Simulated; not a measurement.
# Electron bands of YI₃ monolayer

YI₃ monolayer, a = 7.473 Å in the plane. The plot shows bands calculated with the PBE functional (a plane-wave cutoff of 420 eV and 6 × 6 × 1 k-points). Zero is the top of the valence band.

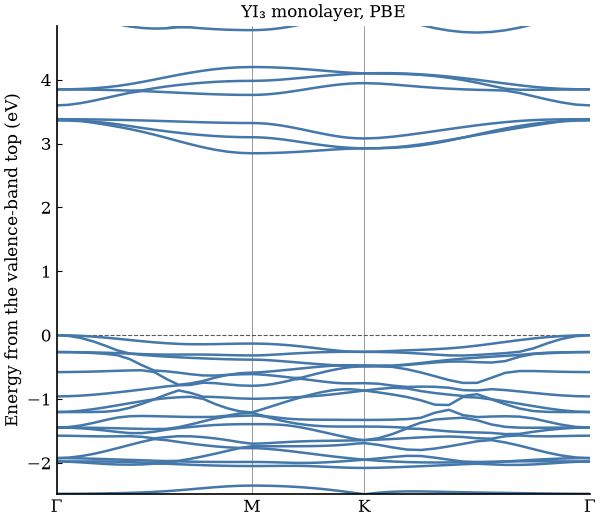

On the lines shown, the highest filled state is at Γ, the lowest empty one at M. The gap between them is 2.85 eV and indirect; the smallest vertical gap is 2.98 eV, at M. The top valence bands (16 of them) reach down to −2.1 eV. PBE as a rule gives too small a gap, so the measured one is probably larger. Spin–orbit coupling is left out.

| point | highest filled (eV) | lowest empty (eV) | difference (eV) |
| --- | --- | --- | --- |
| Γ | 0.00 | 3.36 | 3.36 |
| M | −0.13 | 2.85 | 2.98 |
| K | −0.26 | 2.92 | 3.19 |

Measured cost: 35 s on 4 threads of Intel Xeon Platinum 8488C (Sapphire Rapids), shared host (SCF, bands and DOS, PBE-D3(BJ), YI3, 8 atoms, k-mesh 6×6×1, cutoff 420 eV).
